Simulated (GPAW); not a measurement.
**Property calculation of BeH2**

- system: BeH2 (beryllium dihydride), SMILES [BeH2]
- method: revPBE/real-space grid, RKS, dispersion D3(0), scalar-relativistic datasets (GPAW 26.7.0)

The atoms were displaced at random from an optimised geometry.

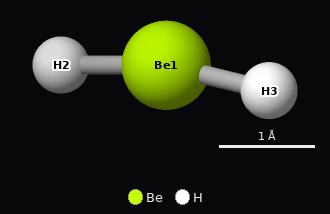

The input geometry (ball-and-stick view, seen at a tilt; atoms are numbered from 1 in the order of the input). Sticks mark near contacts. Bond lengths as drawn: Be–H 1.26 to 1.29 Å.

The input (molecule_sp.py):
```python
import numpy as np
from ase.calculators.mixing import SumCalculator
from ase.io import read
from ase.units import Debye
from dftd3.ase import DFTD3
from gpaw import GPAW

system = read("molecule.xyz")
system.center(vacuum=4.0)

dft = GPAW(mode="fd", h=0.2, xc="revPBE", maxiter=150, txt="-")
system.calc = SumCalculator([DFTD3(method="revPBE", damping="d3zero"), dft])

energy = system.get_potential_energy()
print(f"Energy: {energy:.5f} eV")
forces = system.get_forces()
print("Forces (eV/Ang)")
for symbol, f in zip(system.symbols, forces):
    print(f'{symbol:2} {f[0]:9.4f} {f[1]:9.4f} {f[2]:9.4f}')
dipole = dft.get_dipole_moment(system) / Debye
print(f"Dipole: {np.linalg.norm(dipole):.3f} D")
homo, lumo = dft.get_homo_lumo()
print(f"HOMO                    {homo:.3f} eV")
print(f"LUMO: {lumo:.3f} eV")
print(f"Gap: {lumo - homo:.3f} eV")
```

File molecule.xyz:
```
3

Be     0.003202    -0.038604     0.109347
H      0.799466     0.917511     0.445354
H     -0.731567    -0.883519    -0.469057
```

Hardware: 1 thread of Arm Neoverse V1, 24 GiB of memory available, shared host.

Command:
```bash
python molecule_sp.py > molecule_sp.log
```

The program's output:
```
__  _  _
 | _ |_)|_||  |
 |__||  | ||/\| - 26.7.0

units:  Angstrom and eV
cores:  1
OpenMP: False

Versions:
  Python: 3.12.14
  ASE:    3.29.0
  Numpy:  2.5.5
  Scipy:  1.18.1
  Libxc:  7.0.0

        _gpaw.cpython-312-aarch64-linux-gnu.so

Input parameters:
  mode=FD(),
  h=0.2,
  maxiter=150,
  xc=XC(name='revPBE')

Diagonalizing LCAO Hamiltonian
Converting LCAO to fd mode
       .----------------------.
      /|                      |
     / |                      |
    /  |                      |
   /   |                      |
  /    |                      |
 *     |                      |
 |     |          H           |
 |     |       Be             |
 |     |                      |
 |     |     H                |
 |     .----------------------.
 |    /                      /
 |   /                      /
 |  /                      /
 | /                      /
 |/                      /
 *----------------------*

Atoms  # Å, Bohr magnetons
|   | symbol |        x |        y |        z |    initial magnetic moments |
|---|--------|----------|----------|----------|-----------------------------|
| 0 |     Be | 4.734769 | 4.844915 | 4.578404 | ( 0.0000,  0.0000,  0.0000) |
| 1 |      H | 5.531033 | 5.801030 | 4.914411 | ( 0.0000,  0.0000,  0.0000) |
| 2 |      H | 4.000000 | 4.000000 | 4.000000 | ( 0.0000,  0.0000,  0.0000) |

Unit cell  # Å
| periodic |        x |        y |        z |  lengths |    angles |
|----------|----------|----------|----------|----------|-----------|
|       no | 9.531033 | 0.000000 | 0.000000 | 9.531033 | 90.000000 |
|       no | 0.000000 | 9.801030 | 0.000000 | 9.801030 | 90.000000 |
|       no | 0.000000 | 0.000000 | 8.914411 | 8.914411 | 90.000000 |

Number of symmetries: 1
Symmetry operations  # r_c * U_cc + t_c -> r_c
|   | kind |            matrix            |
|---|------|------------------------------|
| 0 |  E   |  1, 0, 0,  0, 1, 0,  0, 0, 1 |

BZ-sampling:
  Number of BZ points: 1
  Number of IBZ points: 1

  Monkhorst-Pack size: [1, 1, 1]
  Monkhorst-Pack shift: [0, 0, 0]

K-points  # in reciprocal-cell coordinates
|   |                                coordinates |     weight |
|---|--------------------------------------------|------------|
| 0 | (  0.00000000,   0.00000000,   0.00000000) | 1.00000000 |

Uniform wave function grid shape: (np.int64(47), np.int64(47), np.int64(43))
Spin-components: 1 (collinear spins)
Bands:           6
Projectors:      9
Spin-degeneracy: 2
Datatype:        float64

  Storage: CPU
  Wave functions: 4_559_376 bytes (4_559_376 per core)

Parallelization:
  kpt:    1
  domain: 1
  band:   1

Density:
  Valence electrons: 4.0
  Components: 1
  Grid points: [48 48 44]
  Charge: 0.0  # |e|

Potential:
  Grid points: [48 48 44]

species:
  Be:
    name:    Beryllium
    Z:       4.0
    valence: 2
    core:    2
    charge:  0.0  # [|e|]
    file:    Be.revPBE.gz
    compensation charges:
      type: gauss
      rc: 0.25  # [Å]
      lmax: 2
    cutoffs:
      filter: 1.42  # [Å]
      core: 1.77  # [Å]
    projectors
    | kind |    occ | energy [eV] | rcut [Å] |
    |------|--------|-------------|----------|
    |   2s |  2.000 |      -5.615 |    0.794 |
    |   2p |  0.000 |      -1.994 |    0.794 |
    |    s |        |      21.597 |    0.794 |

    Using partial waves for Be as LCAO basis

  H:
    name:    Hydrogen
    Z:       1.0
    valence: 1
    core:    0
    charge:  0.0  # [|e|]
    file:    H.revPBE.gz
    compensation charges:
      type: gauss
      rc: 0.15  # [Å]
      lmax: 2
    cutoffs:
      filter: 0.85  # [Å]
      core: 0.53  # [Å]
    projectors
    | kind |    occ | energy [eV] | rcut [Å] |
    |------|--------|-------------|----------|
    |   1s |  1.000 |      -6.547 |    0.476 |
    |    s |        |      20.664 |    0.476 |
    |    p |        |       0.000 |    0.476 |

    Using partial waves for H as LCAO basis

Reference energy: -424.422138  # eV

eigensolver:
  PPCG
  Converge bands: occupied
  niter=2

density mixing:
  MSR1-Mixer
  Pratt-step length: 0.05
  Maximum mixing coefficient: 0.75
  Old densities: 10
  SVD Regularization: 0.005
  Good broyden scale: 1.0
  Trust region scale: 1.0
  Backstep threshold: 4.0
  History deletion threshold: 6.0
  Fourier metric: weight=20.0, sigma=0.015

occupation numbers:
  # Zero width

FastPoissonSolver using
    Stencil: 6*3+1=19 point O(h^6) finite-difference Laplacian
    FFT axes: []
    FST axes: [np.int64(2), np.int64(0), np.int64(1)]

xc functional:
  name: revPBE with 2 nearest neighbor stencil
interpolation: tri-quintic # 5. degree polynomial

Initialization done in: 0.660 s

convergence criteria:
- Maximum [total energy] change in last 3 cyles: 0.0005 eV / valence electron
- Maximum integral of absolute [dens]ity change: 0.0001 electrons / valence electron
- Maximum integral of absolute [eigenst]ate change: 4e-08 eV^2 / valence electron
maximum number of iterations: 150

SCF iterations
|iter     |     time |      energy | eigst |  dens |
|---------|----------|-------------|-------|-------|
|iter:   1| 00:00:00 |   -9.689192 | +1.27 |       |
|iter:   2| 00:00:01 |   -9.531958 | +0.10 | -0.31 |
|iter:   3| 00:00:01 |   -8.302696 | +0.27 | -0.34 |
|iter:   4| 00:00:01 |   -8.316225 | -0.40 | -1.12 |
|iter:   5| 00:00:02 |   -8.323943 | -1.45 | -1.51 |
|iter:   6| 00:00:02 |   -8.324346 | -2.20 | -2.19 |
|iter:   7| 00:00:03 |   -8.324366c| -3.29 | -3.12 |
|iter:   8| 00:00:03 |   -8.324369c| -3.95 | -3.50 |
|iter:   9| 00:00:03 |   -8.324370c| -4.79 | -3.72 |
|iter:  10| 00:00:04 |   -8.324370c| -5.55 | -4.40c|
|iter:  11| 00:00:04 |   -8.324370c| -6.37 | -4.78c|
|iter:  12| 00:00:05 |   -8.324370c| -7.12 | -4.96c|
|iter:  13| 00:00:05 |   -8.324370c| -7.47c| -5.61c|

Converged in 13 steps
SCF loop duration: 4.466 s (0.344 s/step)
Energy contributions relative to reference atoms: (reference = -424.422138)

Energy contributions:
  Kinetic:          11.384878
  Coulomb:         -10.885311
  Zero:             -0.061406
  External:          0.000000
  Xc:               -8.762531
  Entropy:           0.000000
  Spinorbit:         0.000000
  ----------------------------
  Free energy:      -8.324370
  Extrapolated:     -8.324370

dipole moment: (-0.022658, -0.041715, 0.095387)  # |e|*Ang

Fermi level: -4.517
Eigenvalues  # (at kpt = [0.000, 0.000, 0.000])
| band index |      eig [eV] | occ [0-2] |
|------------|---------------|-----------|
|          0 |        -8.444 |     2.000 |
|          1 |        -7.539 |     2.000 |
|          2 |        -1.496 |     0.000 |
|          3 |        -1.445 |     0.000 |
|          4 |         0.921 |     0.000 |
|          5 |         1.591 |     0.000 |

Gap: 6.042 eV
Transition (v -> c):
  (s=0, k=0, n=1, [0.00, 0.00, 0.00]) -> (s=0, k=0, n=2, [0.00, 0.00, 0.00])
No difference between direct/indirect transitions
vacuum-level: 0.000  # V
Energy: -8.33286 eV

Forces  # eV/Ang
|        x |        y |        z |
|----------|----------|----------|
|  0.36462 |  0.45728 |  0.01344 |  # Be   0
|  0.52705 |  0.61811 |  0.46337 |  # H    1
| -0.89425 | -1.07959 | -0.47625 |  # H    2

Force computation time: 0.014  # s
Forces (eV/Ang)
Be    0.3644    0.4570    0.0137
H     0.5223    0.6126    0.4604
H    -0.8893   -1.0738   -0.4735
Dipole: 0.512 D
HOMO                    -7.539 eV
LUMO: -1.496 eV
Gap: 6.042 eV
```

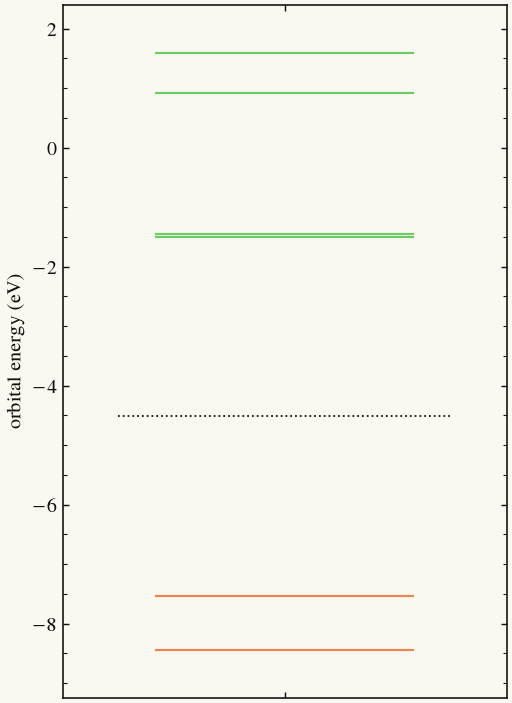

Orbital energies near the frontier; the dotted line parts filled from empty levels, and levels within 0.02 eV of each other stand side by side. Highest filled −7.54 eV, lowest empty −1.50 eV, 6.04 eV apart.

Summary:

```json
{"quantity": "outcome", "value": "converged"}
{"quantity": "energy relative to the program's reference atoms", "value": "−8.3329 eV"}
{"quantity": "dispersion energy", "value": "−0.000312 hartree"}
{"quantity": "largest force", "value": "1.472 eV/Å"}
{"quantity": "HOMO", "value": "−7.54 eV"}
{"quantity": "LUMO", "value": "−1.50 eV"}
{"quantity": "dipole moment", "value": "0.51 D"}
{"quantity": "wall time", "value": "5.8 s"}
{"quantity": "peak memory", "value": "0.27 GiB"}
```
